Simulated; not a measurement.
# Band structure of ZrSe₂

A single layer of ZrSe₂ with a hexagonal cell, 3.4 Å from its lowest to its highest nuclei, with a = 3.706 Å in the plane. These bands were calculated with the PBE functional (a plane-wave cutoff of 420 eV and 6 × 6 × 1 k-points). Dots are the computed points. Zero is the top of the valence band.

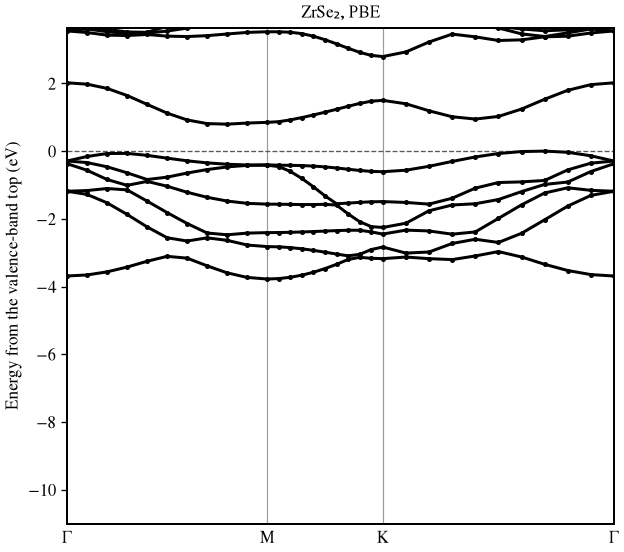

Along this path the valence-band top lies between Γ and K (about 30 % of the way from Γ) and the conduction-band bottom between M and Γ (about 20 % of the way from M). The gap between them is 0.80 eV and indirect; the smallest vertical gap is 1.10 eV, between K and Γ (about 50 % of the way from K). The top valence bands (6 of them) reach down to −3.8 eV. Gaps from PBE tend to fall short of measured ones, often by a third or more. The run leaves out spin–orbit coupling, which splits some of these bands by up to a few tenths of an eV.

Run time: 3.9 s on 4 threads of Arm Neoverse V2, shared host (SCF and bands, PBE, ZrSe2, 3 atoms, k-mesh 6×6×1, cutoff 420 eV).
